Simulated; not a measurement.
**Ti13Zn3: random occupations of a lattice**

Aim: for Ti13Zn3, place the elements on a lattice in several ways and compare the relaxed cells.

Method: DFT PBE, scalar-relativistic, plane waves, PAW.

## Step 1: The system as given

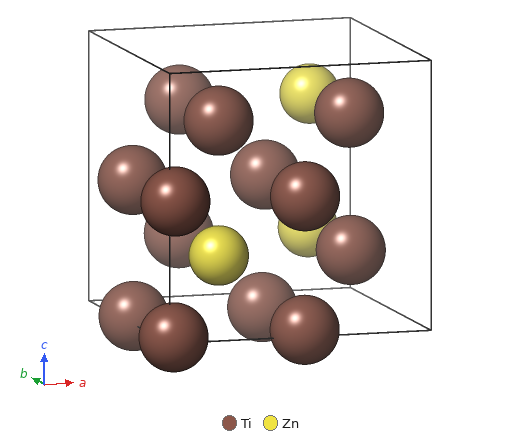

The starting structure, seen slightly off an axis (titanium brown, zinc yellow). Each atom of the cell is drawn once.

The sites of an ideal bcc lattice, at a guessed lattice constant, take 13 Ti, 3 Zn (sublattices apart by semicolons), with a shake of 0.02 Å. Warren-Cowley parameters of the first shell (negative: unlike neighbours preferred): Ti-Zn -0.23. In a cell this small the draw can fall short of the order aimed at.

Coordinates:

```
Ti Zn
1.0
     6.47764    0.00000    0.00000
     0.00000    6.47764    0.00000
     0.00000    0.00000    6.47764
Ti Zn
13 3
Direct
  0.00075 0.99868 0.99895
  0.50231 0.99903 0.00226
  0.00189 0.49705 0.99893
  0.00828 0.00060 0.50149
  0.49505 0.50156 0.00728
  0.50513 0.00322 0.49614
  0.75435 0.24417 0.24709
  0.99866 0.49957 0.50275
  0.25244 0.74875 0.25354
  0.24990 0.24836 0.75000
  0.50562 0.49985 0.49765
  0.74858 0.24538 0.75536
  0.25408 0.74697 0.74868
  0.25071 0.24875 0.25027
  0.74752 0.75247 0.25133
  0.75262 0.74865 0.74634
```

## Step 2: Relaxing on a coarse mesh

Cell and atoms move without symmetry, on a coarse mesh with loose thresholds.

input.yaml

```yaml
crystal:
  lattice:
    - [6.47763516, 0.0, 0.0]
    - [0.0, 6.47763516, 0.0]
    - [0.0, 0.0, 6.47763516]
  atoms:
    - { symbol: Ti, position: [0.0007497809, 0.9986769535, 0.998951017] }
    - { symbol: Ti, position: [0.5023077938, 0.9990320716, 0.0022588719] }
    - { symbol: Ti, position: [0.0018931821, 0.4970483891, 0.9989335047] }
    - { symbol: Ti, position: [0.0082810779, 0.0005982506, 0.5014911655] }
    - { symbol: Ti, position: [0.4950531461, 0.501555739, 0.007276714] }
    - { symbol: Ti, position: [0.5051300584, 0.0032163904, 0.4961357269] }
    - { symbol: Ti, position: [0.7543516042, 0.2441681636, 0.247086863] }
    - { symbol: Ti, position: [0.9986593218, 0.4995744311, 0.5027528883] }
    - { symbol: Ti, position: [0.252440948, 0.748751682, 0.2535419601] }
    - { symbol: Ti, position: [0.2499025031, 0.2483638401, 0.7500022324] }
    - { symbol: Ti, position: [0.5056163648, 0.4998455065, 0.4976533336] }
    - { symbol: Ti, position: [0.748575346, 0.2453750998, 0.7553612779] }
    - { symbol: Ti, position: [0.2540768489, 0.7469684443, 0.748679008] }
    - { symbol: Zn, position: [0.2507082932, 0.248745652, 0.2502732517] }
    - { symbol: Zn, position: [0.7475213929, 0.7524683915, 0.251331661] }
    - { symbol: Zn, position: [0.7526205108, 0.7486534656, 0.7463417875] }
  symmetry: { detect: false }
basis:
  ecutwfc: 420
kpoints:
  mp_grid: { grid: [2, 2, 2], shift: [0.5, 0.5, 0.5] }
hamiltonian:
  xc: pbe
scf:
  occupations: { method: gaussian, width: 0.1 }
  lower_state_search: "off"
output:
  forces: true
  stress: true
  eigenvalues: true
relax:
  adjacent_minimum: "off"
  f_tol: 0.04
  max_steps: 50
  cell: { stress_tol: 0.3 }
```

On the command line:

```
$ dft run input.yaml --threads 4 --pin off --max-ram 9216MiB --backend cpu --events-out ev --progress --plain --runs-dir out
```

Log, shortened:

```text
Warning: RAYON_NUM_THREADS=4 ignored (pool sized by the plan → 4); use --threads N
[...]
Pseudopotentials: kind: paw
Pseudopotential: Ti, paw, valence charge 12, recommended cutoff 420 eV (normal), Ti.paw
Pseudopotential: Zn, paw, valence charge 12, recommended cutoff 420 eV (normal), Zn.paw
Functional definition: PBE
[...]
Crystal: 16 atoms, lattice volume = 271.800 Å³
Basis set: ecut = 420 eV, 5377 PW (Γ), exchange–correlation on 90×90×90 points (8 copies of the dense FFT grid, shifted against one another)
Bands: 116, of which v1, the nominal top of the filled ones, is band 96 counted from 1 (95 counted from 0)
Symmetry: 1 space group operations
k-points: 4 of 8 (time reversal used)
[...]
relax step   8: F+E_penalty+E_count = -42452.79883405 eV  Δ(F+E_penalty+E_count) = -1.205e-2 eV  max|allowed force component| = 5.045e-2 eV/Å  Δτ_max = 0.0482 Å  P = -0.056 GPa  Ω = 266.176 Å³  energy of the carried Pulay correction = +1.076e-3 eV  (6 SCF iters, dr2 threshold 1.60e-6 eV, accepted)
[...]
relax step   9: F+E_penalty+E_count = -42452.80212320 eV  Δ(F+E_penalty+E_count) = -3.289e-3 eV  max|allowed force component| = 1.737e-2 eV/Å  Δτ_max = 0.0174 Å  P = -0.039 GPa  Ω = 266.111 Å³  energy of the carried Pulay correction = +1.089e-3 eV  (7 SCF iters, dr2 threshold 1.59e-7 eV, accepted)
[...]
SCF iter   5: F=-42452.801916 eV  HF=-42452.801916 eV  |F-HF|=3.70e-9  |Δ(HF+E_count)|=   2.01e-8  Δρ=1.17e-6  dr2=9.96e-10  ethr=9.65e-12  ⟨swp⟩=2.0  Hψ=528  notcnv=0
```

## Step 3: The output, continued: elements placed on the bcc lattice with unlike neighbours

Output, continued:

```text
SCF iter   6: F=-42452.801916 eV  HF=-42452.801916 eV  |F-HF|=1.32e-9  |Δ(HF+E_count)|=   3.09e-9  Δρ=8.07e-7  dr2=5.34e-10  ethr=1.00e-12  ⟨swp⟩=3.0  Hψ=1292  notcnv=0
SCF 10 converged in 6 iterations: F = -42452.801916 eV  dr2 = 5.34e-10
relax step  10: F+E_penalty+E_count = -42452.80191575 eV  Δ(F+E_penalty+E_count) = +2.074e-4 eV  max|allowed force component| = 1.736e-2 eV/Å  Δτ_max = 0.0000 Å  P = -0.014 GPa  Ω = 266.111 Å³  stress off target by 6.16e-2 GPa  SCF on the basis re-selected at this cell (its energy is not comparable with the rows above)  (6 SCF iters)
basis re-selected at this cell: Δ(F+E_penalty+E_count) = +2.074e-4 eV, ΔP = +0.025 GPa vs the last step (what re-selecting the basis moved, of the pressure what is left beyond the Pulay correction that the steps carried, after the strain that the cell walked since its last selection, with what the two solves' SCF thresholds leave and, on support functions, any second-order correction that the steps lacked; it is no measure of the basis error at this ecutwfc). The dense FFT grid was sized anew with the basis: this SCF ran on 45×45×48 points, the steps before it on 45×45×45, so part of this shift can come from that change (see relax.cell in the input reference). This SCF's stress stands 6.16e-2 GPa from its target on what of the cell is left free (relax.cell.stress_tol is 3.00e-1 GPa) and its largest allowed force component is 1.74e-2 eV/Å (relax.f_tol is 4.00e-2 eV/Å): within both
SCF converged after 6 iterations
Free energy (F): -42452.801916 eV
Harris-Foulkes:  -42452.801916 eV  (|F-HF|=1.32e-9)
Internal energy: -42452.733809 eV  (E = F + TS)
E sigma→0 (E₀):  -42452.767862 eV
Entropy (-TS):   -0.068107 eV (-4.257 meV/atom)
Fermi energy:    13.046781 eV
--- Per-component energies (eV) ---
  E_band       = -1829.060606
  E_kinetic    = 3941.947659
  E_local      = -15105.420183  (includes V_loc(G=0)·N_el)
  E_nonlocal   = 1931.886242
  E_hartree    = 6267.695698
  E_xc         = -1684.214416
  E_vxc        = -1748.343769  (∫ρ·V_xc dr)
  E_paw        = -19086.166124  (= ΣΔE_a)
  E_vpaw       = -3384.520812  (= ΣTr[D̂ρ^β])
  E_aug_tail   = 0.000506  (compensation charges beyond the density's cutoff)
  E_ewald      = -18718.463191
  E_smearing   = -0.068107  (= −TS)
  E_closure    = 0.000000  (closes the sum)
  Σ components = -42452.801916   (vs F -42452.801916, Δ=0.00e0)
--- Forces (eV/Å), atoms counted from 1 ---
  atom   1  Ti     0.00648573     0.00125712     0.00670461
  atom   2  Ti    -0.00577956    -0.00610481     0.00402694
  atom   3  Ti    -0.00427591    -0.00503618     0.00877000
  atom   4  Ti     0.00266560    -0.00001330    -0.00769215
  atom   5  Ti     0.00780404     0.00169988     0.00543806
  atom   6  Ti    -0.01033033    -0.00080004    -0.00234471
  atom   7  Ti    -0.00162439     0.01496650    -0.00833986
  atom   8  Ti    -0.01033569     0.00417249    -0.00887948
  atom   9  Ti     0.00168347     0.01225404    -0.00352766
  atom  10  Ti     0.00064617    -0.00382537    -0.00071897
  atom  11  Ti     0.00194750     0.00566971    -0.00385680
  atom  12  Ti     0.01081501     0.00098148     0.00242140
  atom  13  Ti    -0.00006091     0.00034592    -0.00044087
  atom  14  Zn     0.00523612    -0.00645428     0.00826757
  atom  15  Zn    -0.00260297    -0.01735594     0.00269043
  atom  16  Zn    -0.00227314    -0.00175692    -0.00251874
  max |Σ_I F_I| component: 7.44e-7 eV/Å
--- Stress (GPa, compression-positive) ---
       -0.007096      -0.002624       0.039596
       -0.002624      -0.016160      -0.026733
        0.039596      -0.026733      -0.019168
  P = ⅓ Tr σ = -0.0141 GPa (-0.141 kbar)
--- Band table (eV) ---
  k-point 0: bands = ["-43.5749", "-43.5373", "-43.5361", "-43.5201", "-43.5173", "-43.5116", "-43.5011", "-43.4954", "-43.4775", "-43.4671", "-43.4383", "-43.1511", "-43.1371", "-20.1064", "-20.0631", "-20.0373", "-20.0242", "-20.0139", "-20.0052", "-20.0036", "-19.9668", "-19.9382", "-19.9327", "-19.9014", "-19.8852", "-19.8710", "-19.8439", "-19.8340", "-19.8112", "-19.7977", "-19.7914", "-19.7853", "-19.7693", "-19.7614", "-19.7458", "-19.7402", "-19.7118", "-19.6802", "-19.6537", "-19.6394", "-19.6323", "-19.6219", "-19.5951", "-19.5889", "-19.5693", "-19.5642", "-19.3892", "-19.3501", "-19.3018", "-19.2883", "-19.2783", "-19.2681", "6.0397", "6.0421", "6.0650", "6.0656", "6.0985", "6.2433", "6.2454", "6.2541", "6.2973", "6.3052", "6.3137", "6.3247", "6.3532", "6.3554", "6.3664", "6.6788", "7.8937", "8.2430", "9.3758", "9.5114", "10.1711", "10.5177", "10.7690", "10.8312", "11.1380", "11.2189", "11.2653", "11.4132", "11.5560", "11.6403", "11.8382", "11.9375", "12.0645", "12.2142", "12.2518", "12.4139", "12.4583", "12.5462", "12.6521", "12.6870", "12.7291", "12.8188", "12.8946", "12.9640", "13.1350", "13.1820", "13.3154", "13.3944", "13.4435", "13.4980", "13.5951", "13.6484", "13.8082", "13.8657", "13.9789", "14.1041", "14.2955", "14.4063", "14.4568", "14.5166", "14.5865", "14.7213", "14.8141", "14.9164"]
  k-point 1: bands = ["-43.5750", "-43.5374", "-43.5358", "-43.5202", "-43.5171", "-43.5114", "-43.5020", "-43.4949", "-43.4775", "-43.4671", "-43.4383", "-43.1511", "-43.1371", "-20.1063", "-20.0628", "-20.0374", "-20.0243", "-20.0152", "-20.0045", "-20.0027", "-19.9680", "-19.9376", "-19.9331", "-19.9012", "-19.8859", "-19.8703", "-19.8433", "-19.8339", "-19.8119", "-19.7971", "-19.7912", "-19.7856", "-19.7678", "-19.7637", "-19.7451", "-19.7403", "-19.7125", "-19.6810", "-19.6526", "-19.6395", "-19.6307", "-19.6222", "-19.5946", "-19.5896", "-19.5699", "-19.5645", "-19.3884", "-19.3505", "-19.3018", "-19.2885", "-19.2783", "-19.2681", "6.0400", "6.0421", "6.0649", "6.0656", "6.0985", "6.2428", "6.2458", "6.2539", "6.2975", "6.3054", "6.3134", "6.3248", "6.3528", "6.3555", "6.3666", "6.6779", "7.8950", "8.2442", "9.3774", "9.5130", "10.1713", "10.5171", "10.7656", "10.8274", "11.1352", "11.2138", "11.2672", "11.4111", "11.5551", "11.6351", "11.8399", "11.9403", "12.0609", "12.2151", "12.2517", "12.4139", "12.4550", "12.5609", "12.6605", "12.6963", "12.7355", "12.8170", "12.8951", "12.9606", "13.1369", "13.1813", "13.3180", "13.3994", "13.4421", "13.5029", "13.5932", "13.6379", "13.8086", "13.8654", "13.9737", "14.0995", "14.2895", "14.4055", "14.4672", "14.4903", "14.5913", "14.7223", "14.8238", "14.9167"]
  k-point 2: bands = ["-43.5749", "-43.5375", "-43.5359", "-43.5202", "-43.5173", "-43.5114", "-43.5013", "-43.4952", "-43.4775", "-43.4671", "-43.4383", "-43.1511", "-43.1371", "-20.1062", "-20.0631", "-20.0372", "-20.0244", "-20.0141", "-20.0057", "-20.0034", "-19.9668", "-19.9381", "-19.9328", "-19.9013", "-19.8852", "-19.8706", "-19.8442", "-19.8344", "-19.8109", "-19.7977", "-19.7915", "-19.7852", "-19.7696", "-19.7612", "-19.7456", "-19.7401", "-19.7115", "-19.6801", "-19.6542", "-19.6398", "-19.6320", "-19.6220", "-19.5952", "-19.5887", "-19.5694", "-19.5640", "-19.3894", "-19.3501", "-19.3019", "-19.2883", "-19.2781", "-19.2682", "6.0397", "6.0420", "6.0650", "6.0657", "6.0985", "6.2433", "6.2453", "6.2542", "6.2973", "6.3052", "6.3136", "6.3247", "6.3534", "6.3554", "6.3663", "6.6795", "7.8930", "8.2420", "9.3751", "9.5114", "10.1705", "10.5180", "10.7708", "10.8327", "11.1380", "11.2211", "11.2653", "11.4150", "11.5562", "11.6407", "11.8359", "11.9352", "12.0647", "12.2129", "12.2526", "12.4142", "12.4584", "12.5440", "12.6531", "12.6872", "12.7294", "12.8190", "12.8941", "12.9607", "13.1363", "13.1821", "13.3161", "13.3938", "13.4402", "13.4968", "13.5961", "13.6498", "13.8062", "13.8663", "13.9810", "14.1037", "14.2964", "14.4068", "14.4552", "14.5196", "14.5882", "14.7201", "14.8138", "14.9177"]
  k-point 3: bands = ["-43.5750", "-43.5371", "-43.5362", "-43.5199", "-43.5172", "-43.5117", "-43.5017", "-43.4950", "-43.4775", "-43.4671", "-43.4383", "-43.1511", "-43.1371", "-20.1065", "-20.0628", "-20.0376", "-20.0241", "-20.0149", "-20.0038", "-20.0029", "-19.9682", "-19.9378", "-19.9330", "-19.9012", "-19.8860", "-19.8706", "-19.8431", "-19.8334", "-19.8123", "-19.7970", "-19.7909", "-19.7860", "-19.7674", "-19.7639", "-19.7452", "-19.7404", "-19.7128", "-19.6810", "-19.6522", "-19.6393", "-19.6307", "-19.6221", "-19.5946", "-19.5897", "-19.5699", "-19.5649", "-19.3882", "-19.3506", "-19.3018", "-19.2885", "-19.2782", "-19.2682", "6.0400", "6.0421", "6.0648", "6.0656", "6.0985", "6.2427", "6.2459", "6.2537", "6.2975", "6.3054", "6.3135", "6.3249", "6.3526", "6.3554", "6.3667", "6.6773", "7.8955", "8.2452", "9.3779", "9.5131", "10.1720", "10.5167", "10.7643", "10.8257", "11.1353", "11.2120", "11.2672", "11.4090", "11.5547", "11.6347", "11.8422", "11.9429", "12.0604", "12.2165", "12.2505", "12.4132", "12.4549", "12.5631", "12.6602", "12.6953", "12.7364", "12.8170", "12.8960", "12.9628", "13.1357", "13.1811", "13.3165", "13.4005", "13.4449", "13.5040", "13.5927", "13.6368", "13.8109", "13.8642", "13.9712", "14.1000", "14.2887", "14.4048", "14.4675", "14.4880", "14.5894", "14.7240", "14.8243", "14.9152"]
--- Relaxed structure (9 steps of the walk, 8 accepted, 1 SCFs on fresh bases) ---
  F+E_penalty+E_count = -42452.80191575 eV   max|allowed force component| = 1.736e-2 eV/Å   (the final SCF, on the basis selected at the relaxed cell)
  cell:  # Å, volume = 266.1106 Å³
    - [6.252883215559695, 0.0001506524396246705, -0.00785537880023774]
    - [0.0001506524396246705, 6.212519984562848, 0.002917315465109949]
    - [-0.00785537880023774, 0.002917315465109949, 6.850381342320981]
  atoms:
    - { symbol: Ti, position: [0.015735779369671157, 0.9857964365568641, 1.0121376332164] }
    - { symbol: Ti, position: [0.4876400202074913, 0.9862875722246105, 0.014995658017542164] }
    - { symbol: Ti, position: [0.015606897797075138, 0.5122233913813864, 1.01255733516654] }
    - { symbol: Ti, position: [-0.014051792709091727, 0.009919069713723992, 0.48913898630743263] }
    - { symbol: Ti, position: [0.48766217525514105, 0.5117733989150476, 0.015416153965220204] }
    - { symbol: Ti, position: [0.5182030328978212, 0.010541883189215964, 0.48585210478973034] }
    - { symbol: Ti, position: [0.7544895253287282, 0.2482506236319093, 0.19329517881243774] }
    - { symbol: Ti, position: [0.98578992084696, 0.4876855874019499, 0.4887718811980033] }
    - { symbol: Ti, position: [0.2506568833511931, 0.7485785235536258, 0.30791108996614514] }
    - { symbol: Ti, position: [0.25276840853777005, 0.24959613578560108, 0.7471436893786894] }
    - { symbol: Ti, position: [0.518379268932388, 0.4870456571430586, 0.4855079409972181] }
    - { symbol: Ti, position: [0.7487043483272487, 0.24924647043550155, 0.7751350417926118] }
    - { symbol: Ti, position: [0.25344409952323316, 0.7485879587279756, 0.7256524406405994] }
    - { symbol: Zn, position: [0.24913300759965634, 0.24886347646025544, 0.2538171826556605] }
    - { symbol: Zn, position: [0.7535341848159927, 0.7496806163883899, 0.2476376119944943] }
    - { symbol: Zn, position: [0.7501924128187221, 0.7489656691908841, 0.7531013346012748] }
```

Wall time 65 s (4 threads of Arm Neoverse V2, shared host); peak memory 0.88 GiB.

The steps of the relaxation:

| step | energy from step 1 (eV/cell) | largest force component (eV/Å) | pressure (GPa) | volume (Å³) |
| --- | --- | --- | --- | --- |
| 1 | 0.0000 | 0.2613 | -1.77 | 271.80 |
| 2 | -0.2617 | 0.9315 | 1.85 | 261.86 |
| 3 | -0.3930 | 0.4775 | 6.09 | 253.14 |
| 4 | -0.6473 | 0.3064 | 2.52 | 260.42 |
| 5x | -0.6287 | 0.9485 | 0.22 | 266.46 |
| 6 | -0.7922 | 0.1452 | -0.03 | 266.20 |
| 7 | -0.7965 | 0.2160 | 0.18 | 265.72 |
| 8 | -0.8086 | 0.0505 | -0.06 | 266.18 |
| 9 | -0.8119 | 0.0174 | -0.04 | 266.11 |
| 10 | -0.8117 | 0.0174 | -0.01 | 266.11 |

Step 1 is the start. Step 10 repeats the geometry before on a plane-wave basis chosen anew for that cell, so the energy can jump there without any move; the table keeps such jumps. 1 step was tried and not accepted (5; marked x where the table lists them).

| input's cell | before | after | change |
| --- | --- | --- | --- |
| a (Å) | 6.478 | 6.253 | -3.5 % |
| b (Å) | 6.478 | 6.213 | -4.1 % |
| c (Å) | 6.478 | 6.850 | +5.8 % |
| α (°) | 90.00 | 89.95 | -0.05° |
| β (°) | 90.00 | 90.14 | +0.14° |
| volume (Å³/atom) | 16.99 | 16.63 | -2.1 % |

The largest move, 0.37 Å, apart from the change of the cell, is shared by several atoms, Ti9 among them.

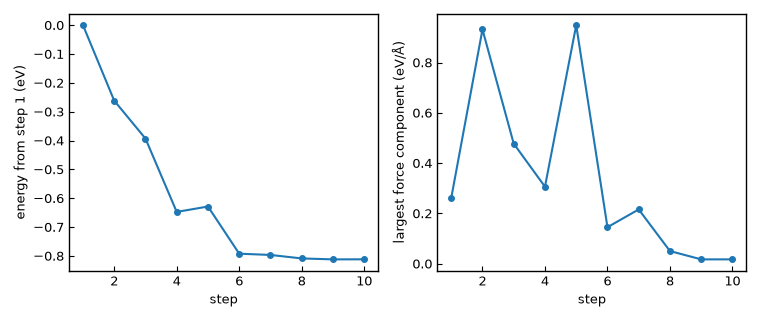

Energy and largest force along the relaxation.

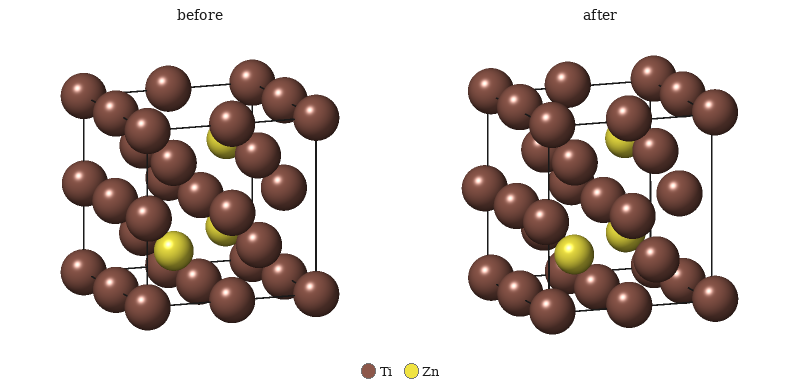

Before and after, at one scale, seen slightly off an axis. One cell is drawn; atoms on the faces stand again on the opposite ones.

[end of part 1 of 3]
